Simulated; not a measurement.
# Single-point calculation, with input and output: C₆H₁₈F₃In₃

C₆H₁₈F₃In₃, multiplicity 4, set up with UKS PBEsol/def2-mTZVPP.

The geometry comes from this level: PBE-D4/def2-SVP.

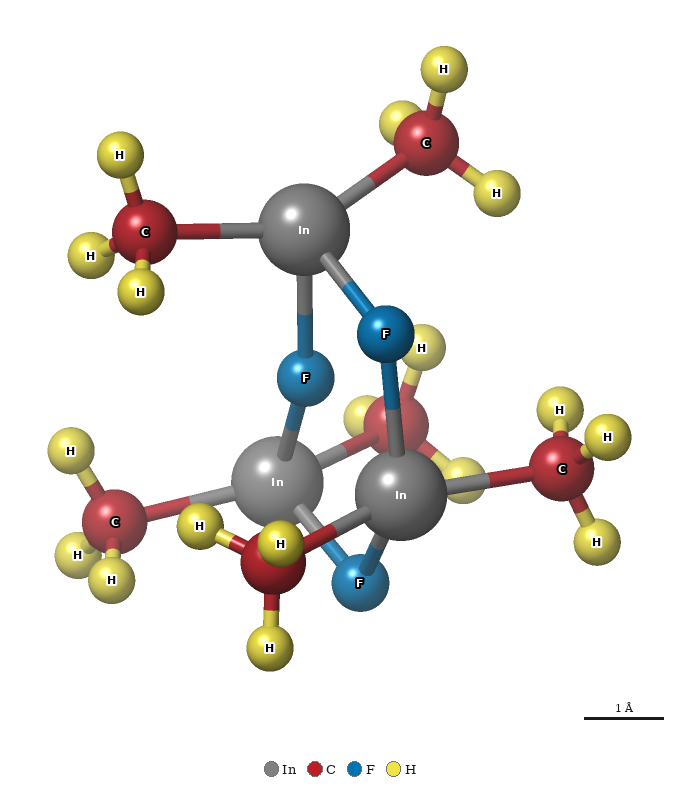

Figure 1. The input geometry (ball-and-stick view, seen at a tilt). Sticks mark near contacts.

### Input file
```yaml
crystal:
  periodic: [false, false, false]
  atoms:
    - {symbol: In, position_ang: [-0.041706, 1.940037, 1.318171]}
    - {symbol: C, position_ang: [-1.976760, 2.754305, 0.815234]}
    - {symbol: C, position_ang: [1.414989, 1.506521, 2.851236]}
    - {symbol: F, position_ang: [1.116618, 2.217357, -0.439208]}
    - {symbol: In, position_ang: [1.120523, 0.293932, -1.676249]}
    - {symbol: C, position_ang: [-0.352663, 1.027438, -3.064710]}
    - {symbol: C, position_ang: [3.068368, -0.312625, -0.988299]}
    - {symbol: F, position_ang: [0.289734, -1.836302, -1.699770]}
    - {symbol: In, position_ang: [-0.869540, -2.176900, 0.045616]}
    - {symbol: C, position_ang: [0.480707, -3.197506, 1.385928]}
    - {symbol: C, position_ang: [-2.904487, -1.853000, -0.599709]}
    - {symbol: F, position_ang: [-0.191916, -0.064071, 0.334741]}
    - {symbol: H, position_ang: [-2.780015, 2.181944, 1.318338]}
    - {symbol: H, position_ang: [-2.045821, 3.816638, 1.117641]}
    - {symbol: H, position_ang: [-2.094936, 2.675819, -0.282351]}
    - {symbol: H, position_ang: [1.174898, 0.532409, 3.320780]}
    - {symbol: H, position_ang: [2.404422, 1.442823, 2.358830]}
    - {symbol: H, position_ang: [1.435805, 2.291823, 3.630505]}
    - {symbol: H, position_ang: [-0.098592, 2.050556, -3.402396]}
    - {symbol: H, position_ang: [-0.439371, 0.348192, -3.934772]}
    - {symbol: H, position_ang: [-1.320936, 1.050414, -2.524696]}
    - {symbol: H, position_ang: [2.952660, -0.616202, 0.070908]}
    - {symbol: H, position_ang: [3.785638, 0.527165, -1.050109]}
    - {symbol: H, position_ang: [3.439122, -1.173686, -1.575376]}
    - {symbol: H, position_ang: [1.471205, -3.239155, 0.892471]}
    - {symbol: H, position_ang: [0.564254, -2.621451, 2.328797]}
    - {symbol: H, position_ang: [0.133893, -4.223443, 1.614611]}
    - {symbol: H, position_ang: [-3.189886, -0.817428, -0.330314]}
    - {symbol: H, position_ang: [-3.612483, -2.564351, -0.134995]}
    - {symbol: H, position_ang: [-2.933705, -1.961254, -1.700852]}
basis:
  gaussian: {orbitals: def2-mTZVPP, nuclear_model: gaussian}
magnetization: {spin_polarized: true, initial_magnetization: 3}
hamiltonian: {xc: {name: PBEsol}}
output: {forces: true}
```

Hardware: 4 threads of Arm Neoverse V1, 23 GiB of memory available, shared host.

Launched with:
```bash
dft run in.yaml --threads 4 --pin off --events-out ev --progress --plain --max-ram 6963MiB
```

### What the program printed
```
Error: a molecule whose nuclei and cores have a total charge of 144 cannot have a net charge of 0 together with 3 unpaired electrons
```

### What the run reported

| quantity | value |
| --- | --- |
| outcome | refused by the program |

This input holds a deliberate fault: the charge and multiplicity don't fit the number of electrons. The program refused the input: “a molecule whose nuclei and cores have a total charge of 144 cannot have a net charge of 0 together with 3 unpaired electrons”

Cost: the run behind this (30 atoms in its input) lasted 0.05 s of wall time on 4 threads of Arm Neoverse V1. The machine was shared with other jobs. The program was a development build.
